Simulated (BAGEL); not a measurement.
# NO+ (nitrosonium) at HF/STO-3G (density fitting with qzvpp-jkfit)

What is the vertical singlet–triplet gap of NO+ (nitrosonium) at HF/STO-3G (density fitting with qzvpp-jkfit)? 

The calculation is run with BAGEL 1.2.2.

### 1 The structure to begin with

The species is NO+ (2 atoms), meant as a singlet with charge +1. SMILES: `N#[O+]`. Geometry: the measured bond length.

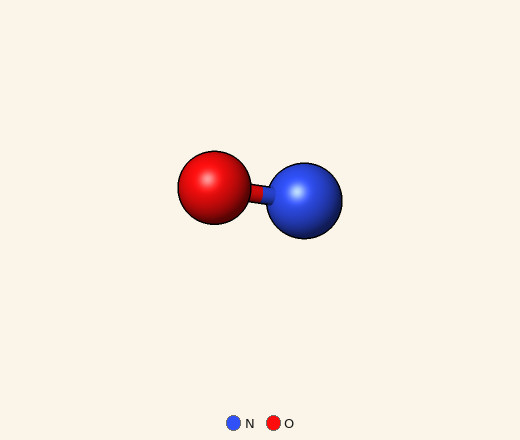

The structure, seen from a chosen angle (nitrogen blue, oxygen red).

### 2 The energy at HF/STO-3G (density fitting with qzvpp-jkfit)

File calc.json:

```json
{ "bagel" : [

{
  "title" : "molecule",
  "basis" : "sto-3g",
  "df_basis" : "qzvpp-jkfit",
  "angstrom" : true,
  "geometry" : [
    { "atom" : "N", "xyz" : [    0.000000,    0.000000,    0.000000 ] },
    { "atom" : "O", "xyz" : [    0.000000,    0.000000,    1.063220 ] }
  ]
},
{
  "title" : "hf",
  "charge" : 1
},
{
  "title" : "print",
  "file" : "orbitals.molden",
  "orbitals" : true
}

]}
```

Launch:

```sh
BAGEL_NUM_THREADS=1 BAGEL calc.json > calc.out
```

Output:

```text
* using 1 threads per process

  ===============================================================
  ===============================================================

  *** Geometry ***

  { "atom" : "N", "xyz" : [      0.000000,      0.000000,      0.000000 ] },
  { "atom" : "O", "xyz" : [      0.000000,      0.000000,      2.009195 ] },

  Number of auxiliary basis functions:      154

  Since a DF basis is specified, we compute 2- and 3-index integrals:
    o Being stored without compression. Storage requirement is 0.000 GB

  Number of basis functions:       10
  Number of electrons      :       15

    * METHOD: MOLECULE                             0.02

  *** RHF ***

  === Nuclear Repulsion ===
    27.8718645224

      * DIIS with orbital gradients will be used.

  === RHF iteration (sto-3g) ===
      0       -127.18280874          0.01075298           0.00
      1       -127.18543744          0.00746652           0.00
      2       -127.18633364          0.00147290           0.00
      3       -127.18639706          0.00008192           0.00
      4       -127.18639747          0.00000815           0.00
      5       -127.18639747          0.00000152           0.00
      6       -127.18639747          0.00000033           0.00
      7       -127.18639747          0.00000000           0.00
    * SCF iteration converged.

    * Permanent dipole moment:
           (   -0.000000,     0.000000,     0.151511) a.u.

    * METHOD: HF                                   0.02

    * METHOD: PRINT                                0.00

  ===============================================================
```

Wall time 0.2 s (1 thread of Arm Neoverse V2, shared host).

### 3 The triplet, same level

File input.json:

```json
{ "bagel": [

{
  "title": "molecule",
  "basis": "sto-3g",
  "df_basis": "qzvpp-jkfit",
  "angstrom": true,
  "geometry": [
    { "atom": "N", "xyz": [       0.000000,       0.000000,       0.000000 ] },
    { "atom": "O", "xyz": [       0.000000,       0.000000,       1.063220 ] }
  ]
},

{ "title": "uhf", "charge": 1, "nopen": 2 },

{ "title": "print", "file": "orbitals.molden", "orbitals": true }

]}
```

Launch:

```sh
BAGEL_NUM_THREADS=1 BAGEL input.json > input.out
```

Output:

```text
* using 1 threads per process

  ===============================================================
  ===============================================================

  *** Geometry ***

  { "atom" : "N", "xyz" : [      0.000000,      0.000000,      0.000000 ] },
  { "atom" : "O", "xyz" : [      0.000000,      0.000000,      2.009195 ] },

  Number of auxiliary basis functions:      154

  Since a DF basis is specified, we compute 2- and 3-index integrals:
    o Being stored without compression. Storage requirement is 0.000 GB

  Number of basis functions:       10
  Number of electrons      :       15

    * METHOD: MOLECULE                             0.02

  *** Open-shell HF ***

  === Nuclear Repulsion ===
    27.8718645224

      * DIIS with orbital gradients will be used.

  === UHF iteration (sto-3g) ===
      0       -126.91869576          0.03610746           0.00
      1       -126.93634326          0.01373556           0.00
      2       -126.94089379          0.01343563           0.00
      3       -126.94270929          0.00931762           0.00
      4       -126.94930492          0.00510476           0.00
      5       -126.95389739          0.00208812           0.00
      6       -126.95488416          0.00256834           0.00
      7       -126.95670082          0.00125089           0.00
      8       -126.95802332          0.00065420           0.00
      9       -126.95813964          0.00053363           0.00
     10       -126.95831356          0.00017776           0.00
     11       -126.95837757          0.00004329           0.00
     12       -126.95838431          0.00002764           0.00
     13       -126.95838470          0.00000491           0.00
     14       -126.95838470          0.00000112           0.00
     15       -126.95838470          0.00000020           0.00
     16       -126.95838470          0.00000012           0.00
     17       -126.95838470          0.00000006           0.00
     18       -126.95838470          0.00000002           0.00
     19       -126.95838470          0.00000000           0.00
    * SCF iteration converged.

    * S^2 (UHF) is 2.2081

    * Permanent dipole moment:
           (   -0.000000,     0.000000,     0.742062) a.u.

    * METHOD: UHF                                  0.04

    * METHOD: PRINT                                0.00

  ===============================================================
```

It took 0.2 s on 1 thread of Arm Neoverse V2, shared host.

### 4 Summary of results

Level: HF/STO-3G (density fitting with qzvpp-jkfit).

| quantity | value |
| --- | --- |
| singlet: total energy | -127.18640 Eh |
| singlet: HOMO energy | -30.52 eV |
| singlet: LUMO energy | -7.99 eV |
| singlet: HOMO–LUMO gap | 22.53 eV |
| triplet: total energy | -126.95838 Eh |
| triplet: ⟨S²⟩ | 2.208 |
| vertical energy of the triplet above the singlet | 6.205 eV |

In words: At this shape the triplet lies 6.20 eV (143 kcal/mol) above the singlet. In a minimal basis such a difference can be off by several eV, whatever the method. ⟨S²⟩ (triplet) is 2.21 where a pure triplet has 2.00: the reference is spin-contaminated.
